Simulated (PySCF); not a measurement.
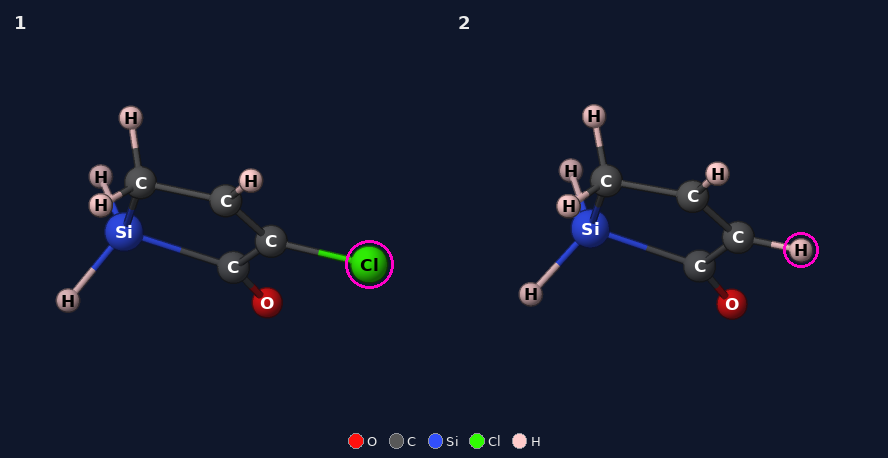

2 molecules with one skeleton, seen from the same side and at one scale; the atom that differs is circled. Charge 0, singlet. Computed geometries: PBE0-D3(BJ)/def2-SVP optimisations, one conformation each. Properties computed with PySCF 2.14.0.

One atom differs, called X below: Cl in panel 1, H in panel 2. Their formulas are C4H5ClOSi (`O=C1[SiH2]CC=C1Cl`), C4H6OSi (`O=C1C=CC[SiH2]1`).

> In which is the HOMO energy (Kohn–Sham orbital) higher (PBE0/def2-TZVP)?

In panel 2 (X = H).

> In which is the GIAO shielding of the C bonded to X larger (PBE0/def2-TZVP)?

In panel 2 (X = H).

Give the values. With PBE0-D3(BJ)/def2-SVP: length of X–C (Å), smallest angle C–C–X (°), largest angle C–C–X (°). With PBE0/def2-TZVP: dipole moment (D), HOMO energy (Kohn–Sham orbital) (eV), HOMO–LUMO gap (eV), Hirshfeld charge of X (e), GIAO shielding of the C bonded to X (ppm).

```
                                 quantity  1 (Cl)  2 (H)   2 − 1
                        length of X–C (Å)   1.718  1.094  −0.624
                 smallest angle C–C–X (°)   118.3  119.7    +1.4
                  largest angle C–C–X (°)   124.1  123.6    −0.5
                        dipole moment (D)    4.38   3.89   −0.49
     HOMO energy (Kohn–Sham orbital) (eV)   −6.99  −6.60   +0.39
                       HOMO–LUMO gap (eV)    4.84   4.77   −0.07
                Hirshfeld charge of X (e)   −0.02   0.06   +0.08
GIAO shielding of the C bonded to X (ppm)    26.5   34.4    +7.9
```

Wall times with 12 atoms in the input: PBE0/def2-TZVP NMR shielding (2 runs), 26 to 35 s each; PBE0-D3(BJ)/def2-SVP geometry optimisation (2 runs), 44 to 62 s each. They ran on one thread of Arm Neoverse V1 or Arm Neoverse V2. The times give a sense of scale, and aren't a controlled comparison. The hosts were shared with other jobs.
